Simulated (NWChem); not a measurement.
SiH2Cl2: single-point calculation (part 1 of 2)

The run: single-point calculation of SiH2Cl2, multiplicity 3, SMILES Cl[SiH2]Cl. Method and program: M06-L/6-311+G**, UKS (NWChem 7.3.0).

The run did not end well. The geometry is that of the parent species in another charge or spin state. The geometry comes from this level: PBE0-D4/def2-TZVP.

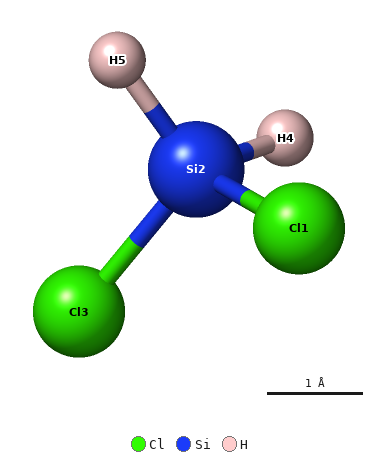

Fig. 1: The structure as given in the input (ball-and-stick view, seen at a tilt; atoms are numbered from 1 in the order of the input).

Input file
```
start work
title "Cl2H2Si"
memory total 2200 mb
charge 0

geometry units angstroms noautosym nocenter noautoz
   Cl      -1.036100      -0.393400       1.609300
   Si       0.136800      -0.071700      -0.028900
   Cl      -0.799200       1.196800      -1.324000
   H        0.352000      -1.362200      -0.711200
   H        1.396500       0.556600       0.413400
end

basis spherical bse
   * library 6-311+G**
end

dft
   xc m06-l
   mult 3
   grid fine
   convergence energy 1e-08
   maxiter 100
   mulliken
   print medium
end

task dft energy
```

Command:
```bash
nwchem work.nw > work.out
```

The program's output
```
Northwest Computational Chemistry Package (NWChem) 7.3.0
             --------------------------------------------------------

           Job information
           ---------------

    nwchem branch   = 7.3.0
    use scalapack   = T
    input           = work.nw
    prefix          = work.
    data base       = ./work.db
    status          = startup
    nproc           =        1

           Memory information
           ------------------

    heap     =     72089600 doubles =      550.0 Mbytes
    stack    =     72089597 doubles =      550.0 Mbytes
    global   =    144179200 doubles =     1100.0 Mbytes (distinct from heap & stack)
    total    =    288358397 doubles =     2200.0 Mbytes
    verify   = yes
    hardfail = no

           Directory information
           ---------------------

  0 permanent = .
  0 scratch   = .

                                NWChem Input Module
                                -------------------

                                      Cl2H2Si
                                      -------

 Scaling coordinates for geometry "geometry" by  1.889725989
 (inverse scale =  0.529177249)

                             Geometry "geometry" -> ""
                             -------------------------

 Output coordinates in angstroms (scale by  1.889725989 to convert to a.u.)

  No.       Tag          Charge          X              Y              Z
 ---- ---------------- ---------- -------------- -------------- --------------
    1 Cl                  17.0000    -1.03610000    -0.39340000     1.60930000
    2 Si                  14.0000     0.13680000    -0.07170000    -0.02890000
    3 Cl                  17.0000    -0.79920000     1.19680000    -1.32400000
    4 H                    1.0000     0.35200000    -1.36220000    -0.71120000
    5 H                    1.0000     1.39650000     0.55660000     0.41340000

      Atomic Mass
      -----------

      Cl                34.968850
      Si                27.976930
      H                  1.007825

 Effective nuclear repulsion energy (a.u.)     191.9634348923

            Nuclear Dipole moment (a.u.)
            ----------------------------
        X                 Y               Z
 ---------------- ---------------- ----------------
   -52.0362507119    22.3902294031     7.8380164828

            XYZ format geometry
            -------------------
     5
 geometry
 Cl                   -1.03610000    -0.39340000     1.60930000
 Si                    0.13680000    -0.07170000    -0.02890000
 Cl                   -0.79920000     1.19680000    -1.32400000
 H                     0.35200000    -1.36220000    -0.71120000
 H                     1.39650000     0.55660000     0.41340000

 ==============================================================================
                                internuclear distances
 ------------------------------------------------------------------------------
       center one      |      center two      | atomic units |  angstroms
 ------------------------------------------------------------------------------
    2 Si               |   1 Cl               |     3.85564  |     2.04031
    3 Cl               |   2 Si               |     3.85544  |     2.04021
    4 H                |   2 Si               |     2.78838  |     1.47555
    5 H                |   2 Si               |     2.78838  |     1.47555
 ------------------------------------------------------------------------------
                         number of included internuclear distances:          4
 ==============================================================================

 ==============================================================================
                                 internuclear angles
 ------------------------------------------------------------------------------
        center 1       |       center 2       |       center 3       |  degrees
 ------------------------------------------------------------------------------
    1 Cl               |   2 Si               |   3 Cl               |   110.12
    1 Cl               |   2 Si               |   4 H                |   108.49
    1 Cl               |   2 Si               |   5 H                |   108.50
    3 Cl               |   2 Si               |   4 H                |   108.49
    3 Cl               |   2 Si               |   5 H                |   108.49
    4 H                |   2 Si               |   5 H                |   112.74
 ------------------------------------------------------------------------------
                            number of included internuclear angles:          6
 ==============================================================================

 Summary of "ao basis" -> "" (spherical)
 ------------------------------------------------------------------------------
       Tag                 Description            Shells   Functions and Types
 ---------------- ------------------------------  ------  ---------------------
 *                         6-311+G**                  on all atoms

                                 NWChem DFT Module
                                 -----------------

                                      Cl2H2Si

                      Basis "ao basis" -> "ao basis" (spherical)
                      -----
  [basis functions not shown]

 Summary of "ao basis" -> "ao basis" (spherical)
 ------------------------------------------------------------------------------
       Tag                 Description            Shells   Functions and Types
 ---------------- ------------------------------  ------  ---------------------
 Cl                        6-311+G**                14       30   7s6p1d
 Si                        6-311+G**                14       30   7s6p1d
 H                         6-311+G**                 4        6   3s1p

 Summary of "ao basis" -> "ao basis" (spherical)
 ------------------------------------------------------------------------------
       Tag                 Description            Shells   Functions and Types
 ---------------- ------------------------------  ------  ---------------------
 Cl                        6-311+G**                14       30   7s6p1d
 Si                        6-311+G**                14       30   7s6p1d
 H                         6-311+G**                 4        6   3s1p

  Caching 1-el integrals
  itol2e modified to match energy
  convergence criterion.
  tol_rho modified to match energy
  convergence criterion.

            General Information
            -------------------
          SCF calculation type: DFT
          Wavefunction type:  spin polarized.
          No. of atoms     :     5
          No. of electrons :    50
           Alpha electrons :    26
            Beta electrons :    24
          Charge           :     0
          Spin multiplicity:     3
          Use of symmetry is: off; symmetry adaption is: off
          Maximum number of iterations: 100
          AO basis - number of functions:   102
                     number of shells:    50
          Convergence on energy requested:  1.00D-08
          Convergence on density requested:  1.00D-05
          Convergence on gradient requested:  5.00D-04

              XC Information
              --------------
                        M06-L Method XC Functional
                         M06-L Exchange Functional  1.000
                       M06-L Correlation Potential  1.000

             Grid Information
             ----------------
          Grid used for XC integration:  fine
          Radial quadrature: Mura-Knowles
          Angular quadrature: Lebedev.
          Tag              B.-S. Rad. Rad. Pts. Rad. Cut. Ang. Pts.
          ---              ---------- --------- --------- ---------
          Cl                  1.00      123          13.0       770
          Si                  1.10      123          12.0       770
          H                   0.35       60          11.0       590
          Grid pruning is: on
          Number of quadrature shells:   489
          Spatial weights used:  Erf1

          Convergence Information
          -----------------------
          Convergence aids based upon iterative change in
          total energy or number of iterations.
          Levelshifting, if invoked, occurs when the
          HOMO/LUMO gap drops below (HL_TOL):  1.00D-02
          DIIS, if invoked, will attempt to extrapolate
          using up to (NFOCK): 10 stored Fock matrices.

                    Damping( 0%)  Levelshifting(0.5)       DIIS
                  --------------- ------------------- ---------------
          dE  on:    start            ASAP                start
          dE off:    2 iters        100 iters           100 iters

      Screening Tolerance Information
      -------------------------------
          Density screening/tol_rho:  1.00D-11
          AO Gaussian exp screening on grid/accAOfunc:  18
          CD Gaussian exp screening on grid/accCDfunc:  20
          XC Gaussian exp screening on grid/accXCfunc:  20
          Schwarz screening/accCoul:  1.00D-09

      Superposition of Atomic Density Guess
      -------------------------------------

 Sum of atomic energies:       -1208.79246803

      Non-variational initial energy
      ------------------------------

 Total energy =   -1209.511192
 1-e energy   =   -2054.055643
 2-e energy   =     652.581016
 HOMO         =      -0.374321
 LUMO         =       0.037101

   Time after variat. SCF:      0.3

     ---------------------------------------------
      Total Density - Mulliken Population Analysis
     ---------------------------------------------

    Atom       Charge   Shell Charges
 -----------   ------   -------------------------------------------------------
    1 Cl  17    16.85   0.78  1.19  0.91  1.07  1.00  1.01  7.41 -1.49  1.02  3.10  1.38 -0.46 -0.09  0.01
    2 Si  14    14.57   0.79  1.18  0.97  1.02  0.81  0.58  1.94  3.95  0.44  1.18  0.27  0.22  1.06  0.15
    3 Cl  17    16.85   0.78  1.19  0.91  1.07  1.00  1.01  7.41 -1.49  1.02  3.10  1.38 -0.46 -0.09  0.01
    4 H    1     0.87   0.18  0.45  0.22  0.01
    5 H    1     0.87   0.18  0.45  0.22  0.01

     --------------------------------------------
      Spin Density - Mulliken Population Analysis
     --------------------------------------------

    Atom       Charge   Shell Charges
 -----------   ------   -------------------------------------------------------
    1 Cl  17    -0.10   0.00 -0.00  0.00 -0.00  0.01 -0.02  0.01 -0.01  0.04  0.14  0.05 -0.37  0.03  0.00
    2 Si  14     1.70   0.00 -0.00  0.00 -0.01  0.04  0.10  0.00 -0.00  0.05  0.19  0.20  0.12  0.96  0.03
    3 Cl  17    -0.10   0.00 -0.00  0.00 -0.00  0.01 -0.02  0.01 -0.01  0.04  0.14  0.05 -0.37  0.03  0.00
    4 H    1     0.25   0.05  0.13  0.07  0.00
    5 H    1     0.25   0.05  0.13  0.07  0.00
   Time prior to 1st pass:      0.3

 Grid_pts file          = ./work.gridpts.0
 Record size in doubles =  12289        No. of grid_pts per rec  =   3070
 Max. records in memory =    136        Max. recs in file   = *********

           Memory utilization after 1st SCF pass:
           Heap Space remaining (MW):       36.86            36859168
          Stack Space remaining (MW):       72.09            72088564
```

Run time: the NWChem run behind this (5 atoms in its input) was stopped at its time limit after 4.1 min of wall time on one thread of Intel Xeon 6975P-C (Granite Rapids). The host was shared with other jobs, which can slow a run.
